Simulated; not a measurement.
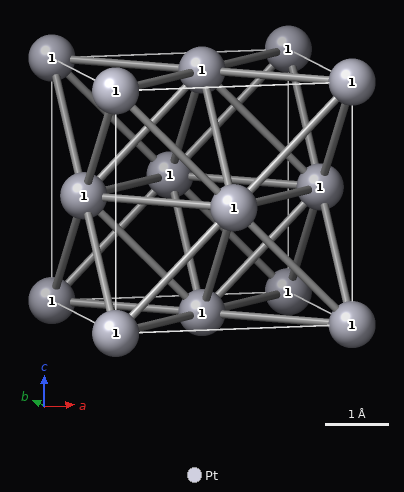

*The structure (ball-and-stick view of the cell 4 times as large as that of the calculation, set on its symmetry axes, seen slightly off an axis; atoms are numbered from 1 in the order of the input).*

Near neighbours in the crystal (not all of them lie inside the picture): Pt has 12 Pt at 2.77 Å.

## Single-point calculation, with input and output: Pt

- system: Pt (1 atom in the cell)
- method: DFT PBE, scalar-relativistic, plane waves, PAW, no spin polarisation

Figures and captions count atoms from 1; the log counts them from 0 in places.

### Input file
```yaml
crystal:
  lattice:
    - [0.0, 1.96, 1.96]
    - [1.96, 0.0, 1.96]
    - [1.96, 1.96, 0.0]
  atoms:
    - { symbol: Pt, position: [0.0, 0.0, 0.0] }
basis:
  ecutwfc: 600
  ecutrho_ratio: 5
kpoints:
  mp_grid: { grid: [8, 8, 8] }
hamiltonian:
  xc: pbe
scf:
  occupations: { method: gaussian, width: 0.05 }
output:
  forces: true
  stress: true
  eigenvalues: true
```

### The program's output
```
Engine: dft, aarch64-unknown-linux-gnu
Pseudopotentials: kind: paw
Pseudopotential: Pt, paw, valence charge 18, recommended cutoff 420 eV (normal), Pt.paw
Functional definition: PBE
  parameter kappa = 0.804
  parameter beta = 0.06672455060314922
  exchange = pbe_x(kappa = kappa, mu = beta*pi^2/3)
  correlation = pbe_c(beta = beta)
Crystal: 1 atoms, lattice volume = 15.059 Å³
Basis set: ecut = 600 eV, 531 PW (Γ), exchange–correlation on 50×50×50 points (8 copies of the dense FFT grid, shifted against one another)
Bands: 13, of which v1, the nominal top of the filled ones, is band 9 counted from 1 (8 counted from 0)
Symmetry: 48 space group operations
Space group: Fm-3m (ITA 225), of the structure as read, at distance tolerance 2.5e-5 Å
k-points: 29 of 512
Non-local potential: Pt, projectors of the file, l = 0: 3, l = 1: 2, l = 2: 2, l = 3: 1
PAW form: soft (Blöchl's): semilocal exchange-correlation on the pseudo side does not see the compensation charge
PAW one-centre angular grid: Pt, 590 points (default); XC on 64 Gauss nodes
Initial density: superposition of atomic densities (neutral atoms: chi_scale 0, normalization atom), corrected by the library's trained network
Initial wavefunctions: pseudopotential atomic-orbital guess
Functional: x = pbe(κ = 0.804, μ = 0.2195149727645171), c = pbe(β = 0.06672455060314922)
SCF iter   1: F=—  HF=-12522.985565 eV  |F-HF|=—  |Δ(HF+E_count)|=         —  Δρ=4.78e-3  dr2=2.12e-3  ethr=1.77e-3  ⟨swp⟩=5.6  Hψ=2119  notcnv=0
preconditioner: auto → none  [metal: Δε(μ)=0.036 eV  Ē_g=14.240 eV  σ=0.050 eV  W_gap=0.39  n_scr=8 (ndim 8)  ℏωp=30.3 eV  f_vac=0.000  D(μ)=2.06/eV (n_scr^D=26)  sad-step TF]
SCF iter   2: F=—  HF=-12522.985472 eV  |F-HF|=—  |Δ(HF+E_count)|=   9.25e-5  Δρ=2.39e-3  dr2=4.54e-4  ethr=1.18e-5  ⟨swp⟩=1.7  Hψ=688  notcnv=0
SCF iter   3: F=—  HF=-12522.985523 eV  |F-HF|=—  |Δ(HF+E_count)|=   5.05e-5  Δρ=3.00e-4  dr2=3.13e-6  ethr=2.52e-6  ⟨swp⟩=2.0  Hψ=507  notcnv=0
SCF iter   4: F=—  HF=-12522.985537 eV  |F-HF|=—  |Δ(HF+E_count)|=   1.41e-5  Δρ=4.06e-5  dr2=8.85e-8  ethr=1.74e-8  ⟨swp⟩=2.9  Hψ=690  notcnv=0
iter 5 did not close the SCF: its close was put off for the readings that it lacked (scf_convergence_deferred on its scf_iter line)
SCF iter   5: F=-12522.985537 eV  HF=-12522.985537 eV  |F-HF|=7.64e-10  |Δ(HF+E_count)|=   4.45e-8  Δρ=5.04e-6  dr2=2.53e-9  ethr=4.92e-10  ⟨swp⟩=2.1  Hψ=580  notcnv=0
SCF iter   6: F=-12522.985537 eV  HF=-12522.985537 eV  |F-HF|=0.00e0  |Δ(HF+E_count)|=  2.00e-10  Δρ=4.61e-7  dr2=7.48e-12  ethr=1.40e-11  ⟨swp⟩=2.3  Hψ=1202  notcnv=0
SCF 1 converged in 6 iterations: F = -12522.985537 eV  dr2 = 7.48e-12
  greatest PAW one-centre occupation: 1.000 electrons in one spin orbital (limit 2), on the Pt atom at site 0 (counted from 0), in its partial waves of l = 0
SCF converged after 6 iterations
Free energy (F): -12522.985537 eV
Harris-Foulkes:  -12522.985537 eV  (|F-HF|=0.00e0)
Internal energy: -12522.982886 eV  (E = F + TS)
E sigma→0 (E₀):  -12522.984211 eV
Entropy (-TS):   -0.002651 eV (-2.651 meV/atom)
Fermi energy:    23.398794 eV
--- Per-component energies (eV) ---
  E_band       = -128.416262
  E_kinetic    = 638.180082
  E_local      = -1458.039113  (includes V_loc(G=0)·N_el)
  E_nonlocal   = 199.518041
  E_hartree    = 541.827894
  E_xc         = -262.182745
  E_vxc        = -303.395509  (∫ρ·V_xc dr)
  E_paw        = -9453.893484  (= ΣΔE_a)
  E_vpaw       = -288.335676  (= ΣTr[D̂ρ^β])
  E_aug_tail   = 0.000043  (compensation charges beyond the density's cutoff)
  E_ewald      = -2728.393604
  E_smearing   = -0.002651  (= −TS)
  E_closure    = 0.000000  (closes the sum)
  Σ components = -12522.985537   (vs F -12522.985537, Δ=0.00e0)
--- Forces (eV/Å), atoms counted from 1 ---
  atom   1  Pt    -0.00000000     0.00000000     0.00000000
  max |Σ_I F_I| component: 4.11e-33 eV/Å
--- Stress (GPa, compression-positive) ---
        9.759176       0.000000       0.000000
        0.000000       9.759176       0.000000
        0.000000       0.000000       9.759176
  P = ⅓ Tr σ = 9.7592 GPa (97.592 kbar)
--- Band table (eV; the first three rows and the last of 29) ---
  k-point 0: bands = ["-75.1320", "-29.1170", "-29.1170", "-29.1170", "13.1968", "19.6057", "19.6057", "19.6057", "21.7671", "21.7671", "38.0621", "43.0103", "43.0103"]
  k-point 1: bands = ["-75.1271", "-29.1881", "-29.1272", "-29.1272", "13.8104", "19.3641", "19.8260", "19.8260", "21.6664", "21.6664", "38.9464", "40.5625", "43.9385"]
  k-point 2: bands = ["-75.1153", "-29.3576", "-29.1518", "-29.1518", "15.2458", "19.2637", "19.9800", "19.9800", "21.9476", "21.9476", "36.7462", "39.7894", "46.0266"]
  k-point 28: bands = ["-75.0874", "-29.4330", "-29.4330", "-29.2999", "17.7327", "18.8446", "18.8446", "21.3981", "23.9077", "30.5732", "31.7232", "31.7232", "35.4846"]
```

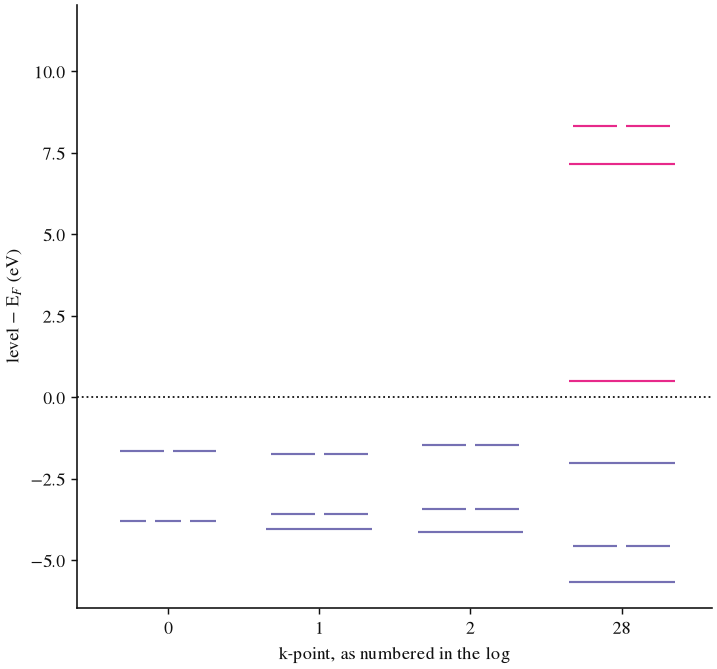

*Kohn–Sham levels near the Fermi level (dotted) at the few k-points that the log prints; levels within 0.02 eV of each other stand side by side.*

The system is metallic on the full mesh.

### Results in brief

```json
{"quantity": "outcome", "value": "converged"}
{"quantity": "space group (tolerance 0.01 Å)", "value": "Fm-3m (225)"}
{"quantity": "electrons treated", "value": "18"}
{"quantity": "free energy", "value": "−12522.9855 eV"}
{"quantity": "Fermi energy", "value": "23.399 eV"}
{"quantity": "gap on the k-point mesh", "value": "none (metallic)"}
{"quantity": "pressure", "value": "9.76 GPa"}
{"quantity": "largest force (length of the vector)", "value": "under 0.001 eV/Å"}
{"quantity": "hardware", "value": "4 threads of an Arm (aarch64) CPU, shared host"}
{"quantity": "peak memory", "value": "0.27 GiB"}
```

### Remarks

Spin–orbit coupling is left out, which matters for Pt. The cell is under a pressure of 9.8 GPa at this level, so it is not at its equilibrium volume.

Time and hardware: a run of the PBE single point behind this needed 0.37 s of wall time on 4 threads (processor not recorded). The program was a development build.
